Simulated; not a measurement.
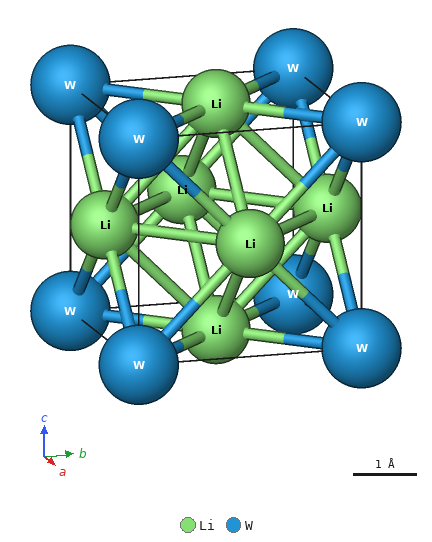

The structure as given in the input (ball-and-stick view of the cell of the calculation, seen slightly off an axis).

# Run report: Li$_{3}$W, single-point calculation

The run: single-point calculation of Li$_{3}$W (4 atoms in the cell). Method and program: DFT PBE, scalar-relativistic, plane waves, PAW, no spin polarisation.

The structure was made by swapping elements on the sites of another compound; it need not be a known phase. It belongs to a series of runs on one base structure; here: Cu3Au (L1_2) type (Pm-3m, No. 221).

### Input file
```yaml
crystal:
  lattice:
    - [3.7128492897, 0.0, 0.0]
    - [0.0, 3.7128492897, 0.0]
    - [0.0, 0.0, 3.7128492897]
  atoms:
    - { symbol: Li, position: [0.0, 0.5, 0.5] }
    - { symbol: Li, position: [0.5, 0.0, 0.5] }
    - { symbol: Li, position: [0.5, 0.5, 0.0] }
    - { symbol: W, position: [0.0, 0.0, 0.0] }
basis:
  ecutwfc: 420
kpoints:
  mp_grid: { grid: [6, 6, 6] }
hamiltonian:
  xc: pbe
scf:
  occupations: { method: gaussian, width: 0.1 }
  lower_state_search: "off"
output:
  forces: true
  stress: true
  eigenvalues: true
```

Machine: 1 thread of Arm Neoverse V1, 24 GiB of memory available, shared host.

Launched with:
```bash
dft run input.yaml --threads 1 --pin off --max-ram 2560MiB --backend cpu --events-out ev --progress --plain --runs-dir out
```

### What the program printed
```
Engine: dft, aarch64-unknown-linux-gnu
Pseudopotentials: kind: paw
Pseudopotential: Li, paw, valence charge 3, recommended cutoff 420 eV (normal), Li.paw
Pseudopotential: W, paw, valence charge 14, recommended cutoff 420 eV (normal), W.paw
Functional definition: PBE
  parameter kappa = 0.804
  parameter beta = 0.06672455060314922
  exchange = pbe_x(kappa = kappa, mu = beta*pi^2/3)
  correlation = pbe_c(beta = beta)
Crystal: 4 atoms, lattice volume = 51.183 Å³
Basis set: ecut = 420 eV, 1021 PW (Γ), exchange–correlation on 50×50×50 points (8 copies of the dense FFT grid, shifted against one another)
Bands: 16, of which v1, the nominal top of the filled ones, is band 12 counted from 1 (11 counted from 0)
Symmetry: 48 space group operations
Space group: Pm-3m (ITA 221), of the structure as read, at distance tolerance 3.7e-5 Å
k-points: 20 of 216
Non-local potential: Li, projectors of the file, l = 0: 3, l = 1: 2, l = 2: 1
Non-local potential: W, projectors of the file, l = 0: 3, l = 1: 2, l = 2: 2, l = 3: 1
PAW form: soft (Blöchl's): semilocal exchange-correlation on the pseudo side does not see the compensation charge
PAW one-centre angular grid: Li, 110 points (default); XC on 64 Gauss nodes
PAW one-centre angular grid: W, 590 points (default); XC on 64 Gauss nodes
Initial density: superposition of atomic densities (neutral atoms: chi_scale 0, normalization atom), corrected by the library's trained network
Initial wavefunctions: pseudopotential atomic-orbital guess
Functional: x = pbe(κ = 0.804, μ = 0.2195149727645171), c = pbe(β = 0.06672455060314922)
SCF iter   1: F=—  HF=-10994.636167 eV  |F-HF|=—  |Δ(HF+E_count)|=         —  Δρ=8.61e-3  dr2=1.98e-2  ethr=1.77e-3  ⟨swp⟩=4.8  Hψ=1406  notcnv=0
preconditioner: auto → none  [metal: Δε(μ)=0.044 eV  Ē_g=3.910 eV  σ=0.100 eV  W_gap=0.25  n_scr=6 (ndim 8)  ℏωp=15.6 eV  f_vac=0.000  D(μ)=4.83/eV (n_scr^D=56)  sad-step TF]
SCF iter   2: F=—  HF=-10994.635934 eV  |F-HF|=—  |Δ(HF+E_count)|=   2.33e-4  Δρ=5.09e-3  dr2=8.31e-3  ethr=8.62e-5  ⟨swp⟩=1.0  Hψ=480  notcnv=0
SCF iter   3: F=—  HF=-10994.635298 eV  |F-HF|=—  |Δ(HF+E_count)|=   6.36e-4  Δρ=3.24e-4  dr2=1.78e-5  ethr=3.61e-5  ⟨swp⟩=2.0  Hψ=364  notcnv=0
SCF iter   4: F=—  HF=-10994.635383 eV  |F-HF|=—  |Δ(HF+E_count)|=   8.56e-5  Δρ=4.52e-5  dr2=9.82e-7  ethr=7.75e-8  ⟨swp⟩=2.0  Hψ=507  notcnv=0
iter 5 did not close the SCF: its close was put off for the readings that it lacked (scf_convergence_deferred on its scf_iter line)
SCF iter   5: F=-10994.635383 eV  HF=-10994.635383 eV  |F-HF|=7.70e-9  |Δ(HF+E_count)|=   4.78e-9  Δρ=6.56e-6  dr2=1.72e-8  ethr=4.27e-9  ⟨swp⟩=2.2  Hψ=451  notcnv=0
SCF iter   6: F=-10994.635383 eV  HF=-10994.635383 eV  |F-HF|=1.27e-11  |Δ(HF+E_count)|=   1.54e-9  Δρ=7.98e-7  dr2=2.37e-10  ethr=7.47e-11  ⟨swp⟩=3.1  Hψ=1009  notcnv=0
SCF 1 converged in 6 iterations: F = -10994.635383 eV  dr2 = 2.37e-10
  greatest PAW one-centre occupation: 1.000 electrons in one spin orbital (limit 2), on the Li atom at site 1 (counted from 0), in its partial waves of l = 0
```

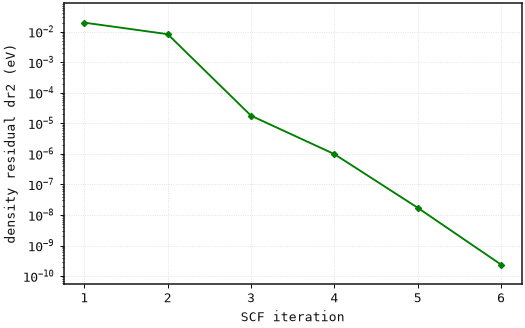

Convergence of the self-consistent field: density residual dr2 against the SCF iteration. The residual falls at every step.

```
SCF converged after 6 iterations
Free energy (F): -10994.635383 eV
Harris-Foulkes:  -10994.635383 eV  (|F-HF|=1.27e-11)
Internal energy: -10994.612042 eV  (E = F + TS)
E sigma→0 (E₀):  -10994.623713 eV
Entropy (-TS):   -0.023342 eV (-5.835 meV/atom)
Fermi energy:    8.240894 eV
--- Per-component energies (eV) ---
  E_band       = -458.942007
  E_kinetic    = 517.824998
  E_local      = -1402.914167  (includes V_loc(G=0)·N_el)
  E_nonlocal   = -94.049886
  E_hartree    = 480.683651
  E_xc         = -297.137660
  E_vxc        = -277.769516  (∫ρ·V_xc dr)
  E_paw        = -8626.417433  (= ΣΔE_a)
  E_vpaw       = -163.400299  (= ΣTr[D̂ρ^β])
  E_aug_tail   = -0.000003  (compensation charges beyond the density's cutoff)
  E_ewald      = -1572.601542
  E_smearing   = -0.023342  (= −TS)
  E_closure    = -0.000000  (closes the sum)
  Σ components = -10994.635383   (vs F -10994.635383, Δ=0.00e0)
--- Forces (eV/Å), atoms counted from 1 ---
  atom   1  Li     0.00000000     0.00000000    -0.00000000
  atom   2  Li    -0.00000000    -0.00000000    -0.00000000
  atom   3  Li     0.00000000    -0.00000000    -0.00000000
  atom   4  W     -0.00000000     0.00000000     0.00000000
  max |Σ_I F_I| component: 5.27e-30 eV/Å
--- Stress (GPa, compression-positive) ---
        8.672726       0.000000       0.000000
       -0.000000       8.672726       0.000000
        0.000000       0.000000       8.672726
  P = ⅓ Tr σ = 8.6727 GPa (86.727 kbar)
--- Band table (eV; the first three rows and the last of 20) ---
  k-point 0: bands = ["-64.8837", "-36.2054", "-36.1008", "-36.1008", "-29.1166", "-29.1166", "-29.1166", "3.1681", "7.2455", "7.2455", "9.5145", "9.5145", "9.5145", "11.1507", "11.1507", "11.1507"]
  k-point 1: bands = ["-64.8835", "-36.1999", "-36.1072", "-36.1006", "-29.1231", "-29.1158", "-29.1158", "3.4009", "7.1795", "7.3210", "8.8523", "8.8523", "9.5471", "10.4592", "12.0476", "12.0476"]
  k-point 2: bands = ["-64.8831", "-36.1857", "-36.1232", "-36.1001", "-29.1362", "-29.1142", "-29.1142", "3.9518", "7.0520", "7.1604", "8.1120", "8.1120", "9.6138", "10.0602", "13.4731", "13.4731"]
  k-point 19: bands = ["-64.8815", "-36.1339", "-36.1339", "-36.1339", "-29.1475", "-29.1475", "-29.1475", "7.4985", "7.4985", "7.4985", "8.6581", "9.0556", "9.0556", "9.0556", "10.5608", "10.5608"]
```

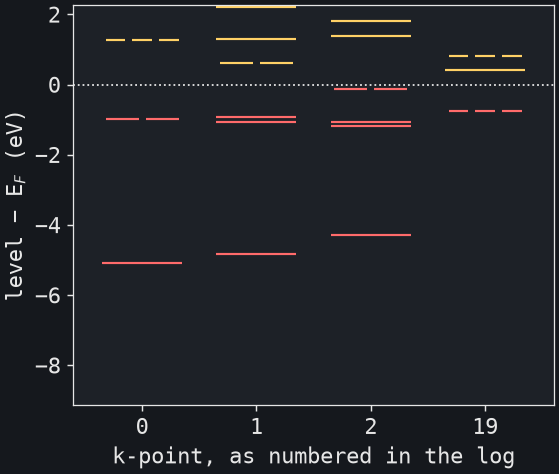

Kohn–Sham levels near the Fermi level (dotted) at the few k-points that the log prints; levels within 0.02 eV of each other stand side by side. The system is metallic on the full mesh.

### Results in brief

- outcome: converged
- space group (tolerance 0.01 Å): Pm-3m (221)
- electrons treated: 23
- free energy: −10994.6354 eV
- Fermi energy: 8.241 eV
- gap on the k-point mesh: none (metallic)
- pressure: 8.67 GPa
- largest force (length of the vector): under 0.001 eV/Å
- wall time: 1.8 s
- peak memory: 0.28 GiB

Spin–orbit coupling is left out, which matters for W. The cell is under a pressure of 8.7 GPa at this level, so it is not at its equilibrium volume.
